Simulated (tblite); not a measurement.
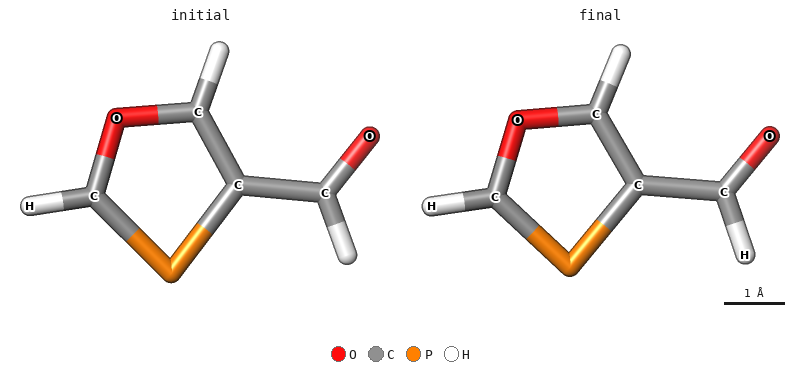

The structure of C4H3O2P before (left) and after (right) a relaxation, at one scale.

The picture is a stick view, seen face on.

Computed with tblite, GFN2-xTB geometry optimisation, gas phase. 

**What changed between the two?**

The energy falls by 0.396 eV in 16 geometry steps. The atom that moves furthest after the best rigid fit is the P atom (0.11 Å). By element the largest moves are P 0.11 Å, H 0.05 Å, O 0.05 Å, C 0.04 Å. Some distances before and after: C–P 1.823 → 1.708 Å, C–P 1.854 → 1.784 Å, C–O 1.367 → 1.317 Å, C–C 1.397 → 1.373 Å. Among the angles between lasting bonds that change: C–C–H 131.6° → 127.3°, C–P–C 82.6° → 86.8°, C–C–P 113.9° → 110.1°.

The GFN2-xTB geometry optimisation behind this (10 atoms in its input) took 0.08 s (wall time) on one thread of Arm Neoverse V1, with a peak memory of 0.18 GiB. The host was shared, so the time is rough.
